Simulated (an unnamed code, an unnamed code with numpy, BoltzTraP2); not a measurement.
# RbTlI2 (invented, alpha-NaFeO2 type): band edges against volume, part 4 of 4

Aim: follow the gap, extrema and masses of RbTlI2 (invented, alpha-NaFeO2 type) with volume. The cell was relaxed beforehand at this level; its volume lies 12.6 % under that of the starting entry.

unnamed code; DFT PBEsol, scalar-relativistic, plane waves, PAW.

So far, gap on the ground-state mesh (eV): step 2 (tighter thresholds) 2.92; step 6 (effective masses, V/V0 1.06) 2.98; step 9 (effective masses, V/V0 1.03) 2.95; step 12 (curvature at the band edges, V/V0 0.97) 2.89; step 15 (curvature at the band edges, V/V0 0.94) 2.84.

## 18. Curvature at the band edges, V/V0 0.9

The input, input.yaml:

```yaml
crystal:
  lattice:
    - [2.406346905, 1.3893050334, 8.0091041461]
    - [-2.406346905, 1.3893050334, 8.0091041461]
    - [0.0, -2.7786100667, 8.0091041461]
  atoms:
    - { symbol: Rb, position: [1.0, 0.0, 0.0] }
    - { symbol: Tl, position: [0.5, 0.5, 0.5] }
    - { symbol: I, position: [0.2459738777, 0.2459738777, 0.2459738777] }
    - { symbol: I, position: [0.7540261223, 0.7540261223, 0.7540261223] }
kpoints:
  mp_grid: { grid: [6, 6, 6] }
hamiltonian:
  xc: pbesol
scf:
  occupations: { method: gaussian, width: 0.01 }
  n_extra_bands: 10
output:
  eigenvalues: true
  eigenstates:
    kpoints:
      - [-0.5, -0.5, -0.5]
      - [-0.496936144, -0.503063856, -0.5]
      - [-0.498231082, -0.498231082, -0.503537836]
      - [-0.489802492, -0.489802492, -0.489802492]
      - [-0.496582713, -0.500915659, -0.502501628]
      - [-0.499084341, -0.503417287, -0.497498372]
      - [-0.490622799, -0.494955746, -0.492789273]
      - [-0.505044254, -0.509377201, -0.507210727]
      [... 151 more points cut here ...]
checkpoint:
  read: start.run
  write: ck
  compress: false
  write_wavefunctions: false
  write_every: 100000
```

Command:

```
$ dft run input.yaml --threads 4 --pin off --max-ram 8192MiB --backend cpu --events-out ev --progress --plain --runs-dir out
```

Numbers of over 12 decimals in the logs are rounded to 6 here.

What it wrote:

```text
[...]
Crystal: 4 atoms, lattice volume = 160.654 Å³
Basis set: ecut = 420 eV, 3099 PW (Γ), FFT grids on a1−a3, a2−a3, a3
Bands: 38, of which v1, the nominal top of the filled ones, is band 28 counted from 1 (27 counted from 0)
Symmetry: 12 space group operations
[...]
k-points: 32 of 216
[...]
--- Band table (eV; the first three rows and the last of 32) ---
  k-point 0: bands = [... 24 lower, 3.8589, 3.8589, 3.8600, 4.0107, 7.8988, 9.3003, 9.3003, 10.0147, ... 6 higher]
  k-point 1: bands = [... 24 lower, 3.5522, 3.8464, 3.9058, 4.6399, 8.3086, 8.6518, 9.3848, 10.2514, ... 6 higher]
  k-point 2: bands = [... 24 lower, 3.2791, 3.6437, 3.8894, 4.6583, 8.3732, 9.4897, 9.5026, 9.9880, ... 6 higher]
  k-point 31: bands = [... 24 lower, 3.6477, 3.9832, 3.9832, 4.8234, 7.6050, 9.0548, 9.0548, 10.1178, ... 6 higher]
[key lines of the parts left out:]
SCF converged after 3 iterations
Free energy (F): -29381.248356 eV
Fermi energy:    6.214166 eV
```

Run time: 10 s. Hardware: 4 threads of Arm Neoverse V2, shared host; peak memory 0.78 GiB; 40 s of CPU time.

Principal masses from central differences at 0.008 and 0.03 1/Å; none where several bands meet, where no mass tensor could be fitted or where the gap at the point is too small for a parabola. Band extrema:

| band | point | k1 | k2 | k3 | valleys in the zone | degeneracy | E - E_VBM (eV) | direct gap there (eV) | m1 (m_e) | m2 (m_e) | m3 (m_e) | DOS mass of one valley (m_e) | conductivity mass (m_e) | non-parabolicity (1/eV) |
| --- | --- | --- | --- | --- | --- | --- | --- | --- | --- | --- | --- | --- | --- | --- |
| conduction | T | -0.5 | -0.5 | -0.5 | 1 | 1 | 2.782 | 2.782 | 0.274 | 0.274 | 0.873 | 0.404 | 0.356 | - |
| valence | T | -0.5 | -0.5 | -0.5 | 1 | 1 | 0 | 2.782 | 0.489 | 1.27 | 1.27 | 0.922 | 0.828 | - |
| valence | (0.05,0.26,0.26) | 0.0478 | 0.261 | 0.261 | 6 | 1 | -0.0591 | 3.315 | 0.475 | 1.83 | 2.71 | 1.33 | 0.993 | - |

At V/V0 = 0.9 the gap is 2.78 eV, from T to T, against 2.84 eV (T to T) at 0.94.

## 19. Another volume, V/V0 0.85

The next volume of the series.

The cell differs from the one that the last finished run ended in (a 8.477 → 8.240 Å, b 8.477 → 8.240 Å, c 8.477 → 8.240 Å, α 33.0 → 33.5°, β 33.0 → 33.5°, γ 33.0 → 33.5°).

The input, input.yaml:

```yaml
crystal:
  lattice:
    - [2.3742466926, 1.3707719671, 7.7700738572]
    - [-2.3742466926, 1.3707719671, 7.7700738572]
    - [0.0, -2.7415439341, 7.7700738572]
  atoms:
    - { symbol: Rb, position: [1.0, 0.0, 0.0] }
    - { symbol: Tl, position: [0.5, 0.5, 0.5] }
    - { symbol: I, position: [0.2451592412, 0.2451592412, 0.2451592412] }
    - { symbol: I, position: [0.7548407588, 0.7548407588, 0.7548407588] }
kpoints:
  mp_grid: { grid: [6, 6, 6] }
hamiltonian:
  xc: pbesol
scf:
  occupations: { method: gaussian, width: 0.02 }
output:
  forces: true
  stress: true
  eigenvalues: true
relax:
  adjacent_minimum: "off"
  f_tol: 0.001
  max_steps: 60
  cell: { stress_tol: 0.02, fix: [volume] }
```

What it wrote:

```text
[...]
Crystal: 4 atoms, lattice volume = 151.729 Å³
Basis set: ecut = 420 eV, 2935 PW (Γ), FFT grids on a1−a3, a2−a3, a3, exchange–correlation on 64×64×120 points (8 copies of the dense FFT grid, shifted against one another)
Bands: 34, of which v1, the nominal top of the filled ones, is band 28 counted from 1 (27 counted from 0)
Symmetry: 12 space group operations
[...]
--- Relaxed structure (8 steps of the walk, 8 accepted, 1 SCFs on fresh bases) ---
[...]
cell:  # Å, volume = 151.7286 Å³
    - [2.326327, 1.343106, 8.093480]
    - [-2.326327, 1.343106, 8.093480]
    - [0, -2.686211, 8.093480]
  atoms:
    - { symbol: Rb, position: [1.0, 0.0, -5.551115123125783e-17] }
    - { symbol: Tl, position: [0.5, 0.5, 0.5] }
    - { symbol: I, position: [0.246456, 0.246456, 0.246456] }
    - { symbol: I, position: [0.753544, 0.753544, 0.753544] }
[key lines of the parts left out:]
SCF converged after 9 iterations
Free energy (F): -29381.099309 eV
Fermi energy:    6.991972 eV
P = ⅓ Tr σ = 3.4384 GPa (34.384 kbar)
```

It took 21 s on 4 threads; peak memory 0.62 GiB; 79 s of CPU time.

The relaxation ends with a largest force component of 5.8e-5 eV/Å.

## 20. Bands over the whole zone, V/V0 0.85

The input, input.yaml:

```yaml
crystal:
  lattice:
    - [2.3263269778, 1.3431055069, 8.0934803396]
    - [-2.3263269778, 1.3431055069, 8.0934803396]
    - [0.0, -2.6862110137, 8.0934803396]
  atoms:
    - { symbol: Rb, position: [1.0, 0.0, 0.0] }
    - { symbol: Tl, position: [0.5, 0.5, 0.5] }
    - { symbol: I, position: [0.2464564136, 0.2464564136, 0.2464564136] }
    - { symbol: I, position: [0.7535435864, 0.7535435864, 0.7535435864] }
kpoints:
  mp_grid: { grid: [6, 6, 6] }
  band_path:
    path:
      - [[0.0, 0.0, 0.0], [0.5, 0.5, 0.5], [0.81497394, 0.18502606, 0.5]]
      - [[0.5, -0.18502606, 0.18502606], [0.5, 0.0, 0.0], [0.0, 0.0, 0.0], [0.34251303, -0.34251303, 0.0]]
      - [[0.65748697, 0.0, 0.34251303], [0.5, 0.0, 0.5], [0.0, 0.0, 0.0]]
    npoints: 8
hamiltonian:
  xc: pbesol
scf:
  occupations: { method: gaussian, width: 0.01 }
  n_extra_bands: 10
output:
  eigenvalues: true
  boltztrap: { nscf_kmesh: [12, 12, 12] }
checkpoint:
  read: start.run
  write: ck
  compress: false
  write_wavefunctions: false
  write_every: 100000
```

What it wrote:

```text
[...]
Crystal: 4 atoms, lattice volume = 151.729 Å³
Basis set: ecut = 420 eV, 2991 PW (Γ), FFT grids on a1−a3, a2−a3, a3
Bands: 38, of which v1, the nominal top of the filled ones, is band 28 counted from 1 (27 counted from 0)
Symmetry: 12 space group operations
[...]
k-points: 32 of 216
[...]
--- Band table (eV; the first three rows and the last of 32) ---
  k-point 0: bands = [... 24 lower, 4.4061, 4.5006, 4.5006, 4.7595, 8.6614, 10.1255, 10.1255, 10.6862, ... 6 higher]
  k-point 1: bands = [... 24 lower, 4.1753, 4.3708, 4.5461, 5.3918, 9.0980, 9.3928, 10.1757, 10.7385, ... 6 higher]
  k-point 2: bands = [... 24 lower, 3.8670, 4.1424, 4.5145, 5.3587, 9.0622, 10.1493, 10.2143, 10.4314, ... 6 higher]
  k-point 31: bands = [... 24 lower, 4.2765, 4.6494, 4.6494, 5.6365, 8.3475, 9.8504, 9.8504, 10.6225, ... 6 higher]
[key lines of the parts left out:]
SCF converged after 3 iterations
Free energy (F): -29381.099314 eV
Fermi energy:    6.991976 eV
```

Elapsed: 14 s, on 4 threads; peak memory 0.81 GiB; 53 s of CPU time.

## 21. Curvature at the band edges, V/V0 0.85

input.yaml, the sections that differ from step 20:

```yaml
kpoints:
  mp_grid: { grid: [6, 6, 6] }
output:
  eigenvalues: true
  eigenstates:
    kpoints:
      - [-0.5, -0.5, -0.5]
      - [-0.497038028, -0.502961972, -0.5]
      - [-0.498289905, -0.498289905, -0.50342019]
      - [-0.489695061, -0.489695061, -0.489695061]
      - [-0.49669635, -0.50088521, -0.50241844]
      - [-0.49911479, -0.50330365, -0.49758156]
      - [-0.490618877, -0.494807738, -0.492713308]
      - [-0.505192262, -0.509381123, -0.507286692]
      [... 151 more points cut here ...]
# crystal, hamiltonian, scf, checkpoint: as in step 20
```

What it wrote:

```text
[...]
Crystal: 4 atoms, lattice volume = 151.729 Å³
Basis set: ecut = 420 eV, 2991 PW (Γ), FFT grids on a1−a3, a2−a3, a3
Bands: 38, of which v1, the nominal top of the filled ones, is band 28 counted from 1 (27 counted from 0)
Symmetry: 12 space group operations
[...]
k-points: 32 of 216
[...]
--- Band table (eV; the first three rows and the last of 32) ---
  k-point 0: bands = [... 24 lower, 4.4061, 4.5006, 4.5006, 4.7595, 8.6614, 10.1255, 10.1255, 10.6862, ... 6 higher]
  k-point 1: bands = [... 24 lower, 4.1753, 4.3708, 4.5461, 5.3918, 9.0980, 9.3928, 10.1757, 10.7385, ... 6 higher]
  k-point 2: bands = [... 24 lower, 3.8670, 4.1424, 4.5145, 5.3587, 9.0622, 10.1493, 10.2143, 10.4314, ... 6 higher]
  k-point 31: bands = [... 24 lower, 4.2765, 4.6494, 4.6494, 5.6365, 8.3475, 9.8504, 9.8504, 10.6225, ... 6 higher]
[key lines of the parts left out:]
SCF converged after 3 iterations
Free energy (F): -29381.099314 eV
Fermi energy:    6.991976 eV
```

The job ended after 10 s (4 threads; peak memory 0.76 GiB).

At V/V0 = 0.85 the gap is 2.71 eV, from T to T, against 2.78 eV (T to T) at 0.9.

## 22. The series

This step: DFT PBEsol, scalar-relativistic, plane waves, PAW (unnamed code with numpy post-processing).

Series, by row:

| V/V0 | pressure (GPa) | gap (eV) | VBM | CBM | electron conductivity mass (m_e) | hole conductivity mass (m_e) |
| --- | --- | --- | --- | --- | --- | --- |
| 1.06 | -0.71 | 2.974 | general | T | 0.413 | 1.56 |
| 1.03 | -0.39 | 2.951 | T | T | 0.402 | 1.38 |
| 1 | 0 | 2.921 | T | T | 0.393 | 1.22 |
| 0.97 | 0.47 | 2.886 | T | T | 0.384 | 1.08 |
| 0.94 | 1.04 | 2.843 | T | T | 0.375 | 0.967 |
| 0.9 | 1.96 | 2.782 | T | T | 0.356 | 0.828 |
| 0.85 | 3.44 | 2.711 | T | T | 0.325 | 0.674 |

The gap by pressure:

| pressure (GPa) | gap (eV) |
| --- | --- |
| -0.71 | 2.97 |
| -0.39 | 2.95 |
| 0.00 | 2.92 |
| 0.47 | 2.89 |
| 1.04 | 2.84 |
| 1.96 | 2.78 |
| 3.44 | 2.71 |

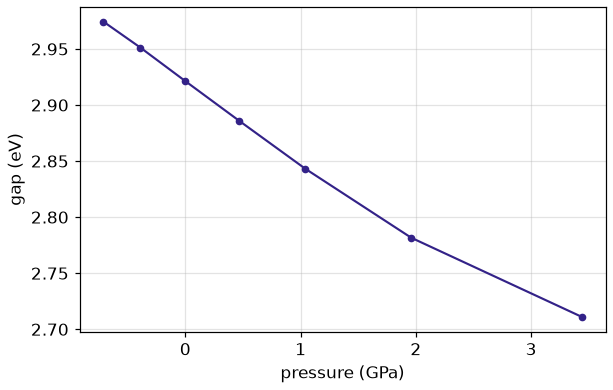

Gap, plotted against pressure.

## 23. Results

| Quantity | Value |
| --- | --- |
| V/V0, first and last | 1.06 and 0.85 |
| pressure (GPa), first and last | -0.71 and 3.44 |
| gap (eV), first and last | 2.974 and 2.711 |
| VBM, first and last | general and T |
| electron conductivity mass (m_e), first and last | 0.413 and 0.325 |
| hole conductivity mass (m_e), first and last | 1.56 and 0.674 |

A parabola through the 4 points from -0.4 to 1.0 GPa with the conduction minimum at T gives a gap of 2.92 eV and a slope of -76 meV/GPa at zero pressure. The gap narrows with pressure over the whole range. A real crystal may change phase within this range. Semilocal functionals usually give gaps that are too small, and light masses that are too light along with them. Spin–orbit coupling is left out, which can shift and split bands of the heavier elements. The structure was built on a prototype and is not known to exist; its stability against other structures was not tested.

[Launcher and loader lines and one remark on files are left out of these logs.]

[Logs are printed without paths, hosts, clocks, repeated set-up lines and the standing remarks that a program may print on its own settings, such as how far it seeks lower states.]

[Hosts, paths, dates, database ids (printed as entryN), source tags and the programs' standing remarks are cut or masked in the printed files.]
